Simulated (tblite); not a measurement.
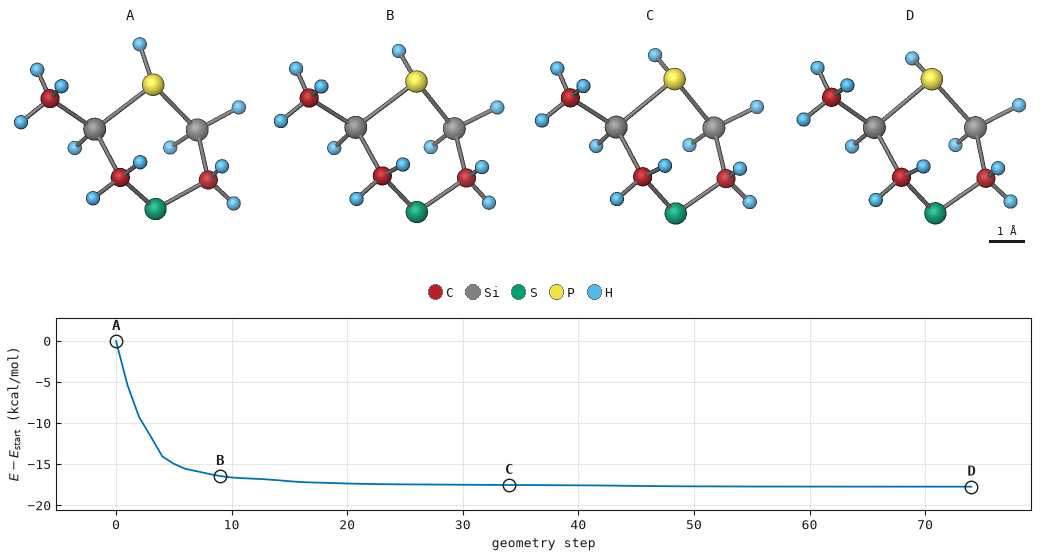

Frames of a relaxation of C3H11PSSi2, marked on the history of the run. The picture is a ball-and-stick view, seen at a tilt.

Computed with GFN2-xTB geometry optimisation, gas phase in tblite 0.8.0. 

What happens along the run?

The atom that moves furthest after the best rigid fit is an H atom (0.60 Å). Largest moves by element: H 0.60 Å, P 0.17 Å, S 0.14 Å, C 0.14 Å, Si 0.11 Å. Among the contacts that change: H–P 1.446 → 1.381 Å, C–Si 1.866 → 1.911 Å, C–H 1.117 → 1.085 Å, P–Si 2.221 → 2.247 Å. Among the angles between lasting bonds that change: Si–P–H 113.0° → 96.4°, Si–P–H 112.0° → 96.6°, C–S–C 113.0° → 101.5°. After 74 geometry steps the energy has fallen by 17.7 kcal/mol. The run took 1.2 s on 1 thread of Arm Neoverse N1 (shared host). From step 0 to 9: an H atom moves most (0.20 Å), energy −16.4 kcal/mol. From step 9 to 34: an H atom moves most (0.23 Å), energy −1.09 kcal/mol. From step 34 to 74: an H atom moves most (0.21 Å), energy −0.20 kcal/mol.

```tsv
step	E − E(0), kcal/mol
0	0.00
1	-5.40
2	-9.26
3	-11.59
4	-14.03
5	-14.93
6	-15.56
7	-15.84
8	-16.15
9	-16.42
10	-16.60
13	-16.82
17	-17.21
20	-17.33
23	-17.41
27	-17.45
30	-17.48
34	-17.51
37	-17.53
40	-17.55
44	-17.61
47	-17.65
50	-17.68
54	-17.69
57	-17.70
61	-17.70
64	-17.71
67	-17.71
71	-17.71
74	-17.71
```
